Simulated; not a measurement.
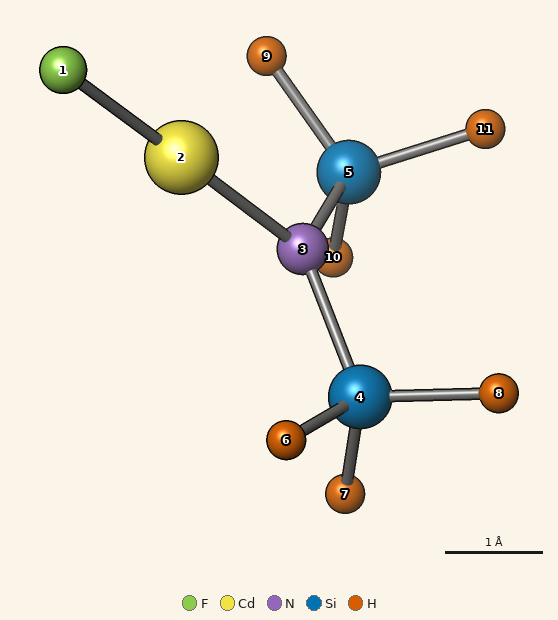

Figure 1. The structure as given in the input (ball-and-stick view, seen at a tilt; atoms are numbered from 1 in the order of the input). Sticks mark near contacts. Bond lengths as drawn: Cd–F 1.93 Å, Cd–N 2.00 Å, H–Si 1.49 Å and N–Si 1.72 Å.

## Single-point calculation, with input and output: CdSi2NH6F

CdSi2NH6F, set up with RKS RPBE/def2-mTZVP.

The geometry comes from this level: PBE0-D4/def2-TZVP.

Input file:
```yaml
crystal:
  periodic: [true, true, true]
  atoms:
    - {symbol: F, position_ang: [-0.145270, -1.875095, 3.655740]}
    - {symbol: Cd, position_ang: [-0.073838, -0.994039, 1.941746]}
    - {symbol: N, position_ang: [0.002604, -0.062868, 0.171302]}
    - {symbol: Si, position_ang: [-1.479900, 0.471828, -0.525865]}
    - {symbol: Si, position_ang: [1.538094, 0.091365, -0.595667]}
    - {symbol: H, position_ang: [-2.560102, 0.342820, 0.494497]}
    - {symbol: H, position_ang: [-1.389681, 1.895296, -0.955157]}
    - {symbol: H, position_ang: [-1.878394, -0.333389, -1.715271]}
    - {symbol: H, position_ang: [2.597834, -0.307205, 0.375265]}
    - {symbol: H, position_ang: [1.784242, 1.495123, -1.028756]}
    - {symbol: H, position_ang: [1.669908, -0.780834, -1.797233]}
basis:
  gaussian: {orbitals: def2-mTZVP}
hamiltonian: {xc: {name: RPBE}}
scf: {lower_state_search: full}
output: {forces: true}
```

Machine: 4 threads of AMD EPYC, 15 GiB of memory available, shared host.

Launched with:
```bash
dft run in.yaml --threads 4 --pin off --events-out ev --progress --plain --max-ram 11315MiB
```

The program's output:
```
Error: YAML parse error: error: line 2 column 3: crystal: missing field `lattice` (a structure is typed as `lattice` and `atoms`, a molecule's as `atoms` in Å alone, or read from a run's directory, `checkpoint`)
 --> <input>:2:3
  |
1 | crystal:
2 |   periodic: [true, true, true]
  |   ^ crystal: missing field `lattice` (a structure is typed as `lattice` and `atoms`, a molecule's as `atoms` in Å alone, or read from a run's directory, `checkpoint`)
3 |   atoms:
4 |     - {symbol: F, position_ang: [-0.145270, -1.875095, 3.655740]}
  |
```

Outcome:

- outcome: refused by the program

What went wrong:

A setting was made wrong on purpose: periodic. The program refused the input: “YAML parse error: error: line 2 column 3: crystal: missing field `lattice` (a structure is typed as `lattice` and `atoms`, a molecule's as `atoms` in Å alone, or read from a run's directory, `checkpoint`) --> <input>:2:3 | 1 | crystal: 2 | periodic: [true, true, true] | ^ crystal: missing field `lattice` (a structure …”

The run behind this (11 atoms in its input) lasted 0.05 s of wall time on 4 threads of AMD EPYC 9R45. The machine was shared, and the program was a development build.
